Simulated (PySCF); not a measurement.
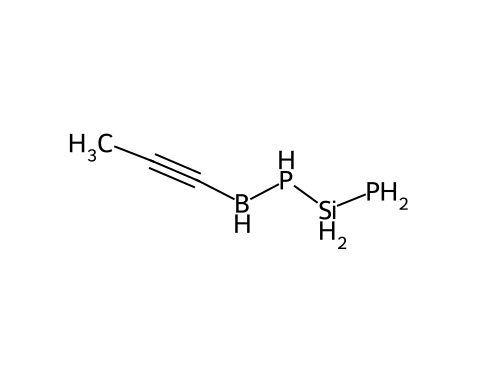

> Transcribe the drawing into SMILES.

CC#CBP[SiH2]P

> Give the formula, hydrogens included.

C3H9BP2Si.

> An optimisation with GFN2-xTB gave a structure of which point group?

C1. Other conformers may differ.

The parts below concern this one geometry. Atoms keep their numbers from picture to picture. Computed geometry: GFN2-xTB optimisation. No frequency run is at hand to confirm it as a minimum.

## Electronic properties

No frequency run is at hand to confirm it as a minimum. Level of theory: PBE0/pcSseg-1, gas phase (PySCF 2.14.0).

> Estimate the HOMO–LUMO gap.

5.05 eV.

> What is the HOMO energy (Kohn–Sham orbital)?

−7.08 eV.

> Give the dipole moment at this level.

2.13 D.

## NMR shielding

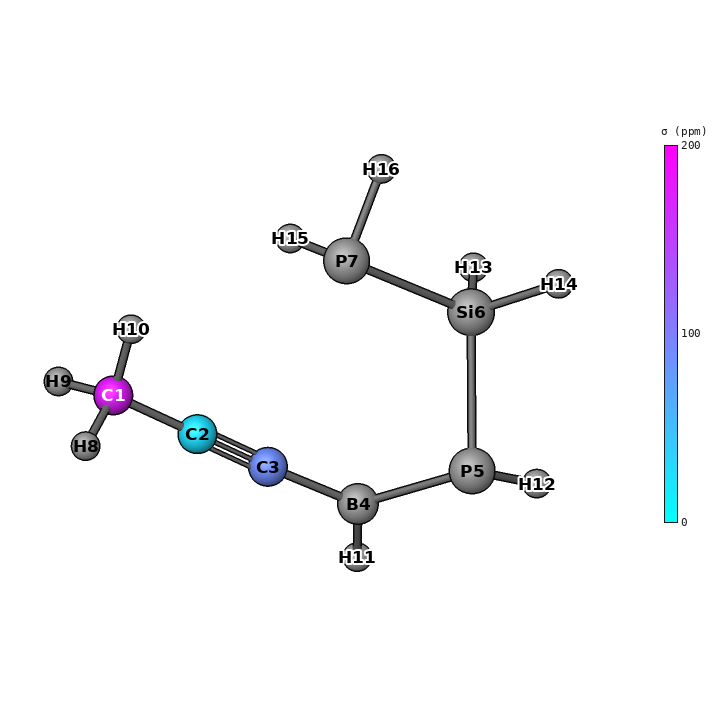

Atoms are coloured by their isotropic NMR shieldings (C only, the others grey). No frequency run is at hand to confirm it as a minimum. Level of theory: GIAO PBE0/pcSseg-1 NMR shielding, non-relativistic, gas phase (PySCF 2.14.0).

List the isotropic NMR shieldings of the C atoms.

| atom | σ (ppm) |
| --- | --- |
| C1 | 177.3 |
| C2 | 26.3 |
| C3 | 87.6 |

## Bond orders

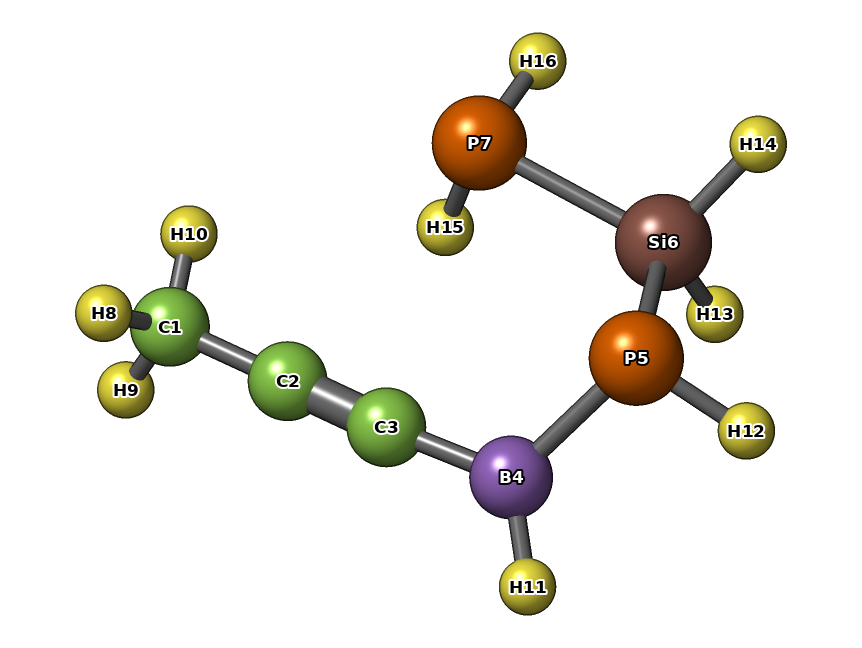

The thickness of each stick grows with its Mayer bond order. No frequency run is at hand to confirm it as a minimum. Method: PBE0/pcSseg-1 (PySCF 2.14.0).

> Which bond between heavy atoms has the highest Mayer bond order?

C2–C3, 2.50, at a length of 1.211 Å.

List the Mayer bond orders of C1–C2, C2–C3, C3–B4, B4–P5, P5–Si6, Si6–P7 (bonds between heavy atoms, one of each equivalent set).

```json
{"bond": "C1–C2", "Mayer order": "1.18", "length (Å)": "1.442"}
{"bond": "C2–C3", "Mayer order": "2.50", "length (Å)": "1.211"}
{"bond": "C3–B4", "Mayer order": "1.17", "length (Å)": "1.494"}
{"bond": "B4–P5", "Mayer order": "1.08", "length (Å)": "1.866"}
{"bond": "P5–Si6", "Mayer order": "0.95", "length (Å)": "2.229"}
{"bond": "Si6–P7", "Mayer order": "1.00", "length (Å)": "2.248"}
```

## Charges

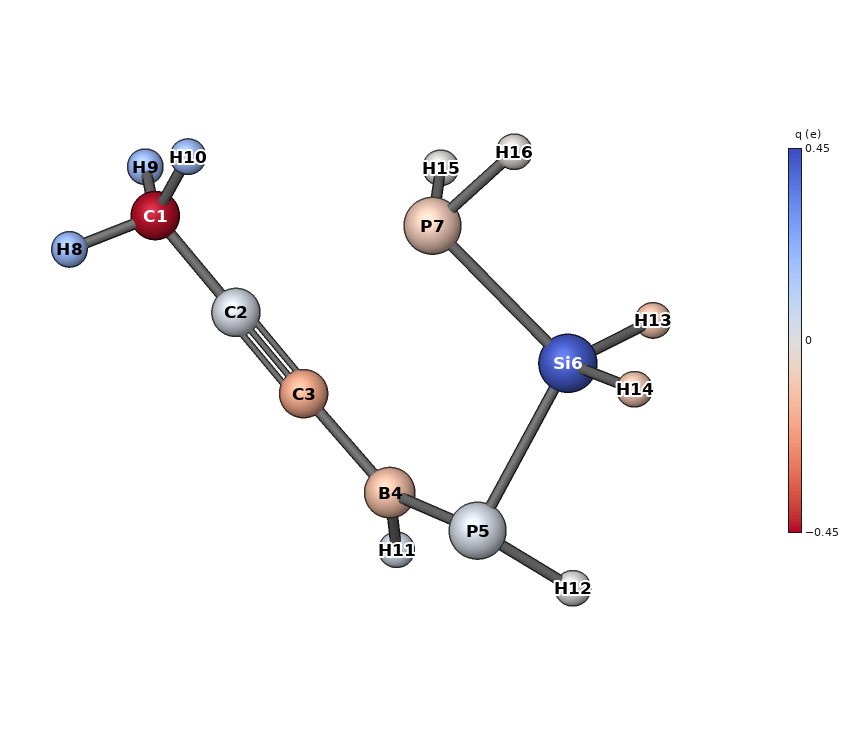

Atoms are coloured by their IAO charges. No frequency run is at hand to confirm it as a minimum. Properties computed with PBE0/pcSseg-1, gas phase (PySCF 2.14.0).

List the IAO charges.

| atom | value (e) |
| --- | --- |
| C1 | −0.44 |
| C2 | 0.03 |
| C3 | −0.18 |
| B4 | −0.12 |
| P5 | 0.03 |
| Si6 | 0.41 |
| P7 | −0.09 |
| H8 | 0.18 |
| H9 | 0.18 |
| H10 | 0.17 |
| H11 | 0.04 |
| H12 | 0.00 |
| H13 | −0.11 |
| H14 | −0.10 |
| H15 | 0.00 |
| H16 | −0.01 |

The geometry is semi-empirical. Around B, P, Si such bond lengths and angles can be off by a tenth of an ångström or more and by several degrees, and values that hang on the shape move with them.

The PBE0/pcSseg-1 NMR shielding run behind this (16 atoms in its input) took 27 s of wall time on one thread (processor not recorded).
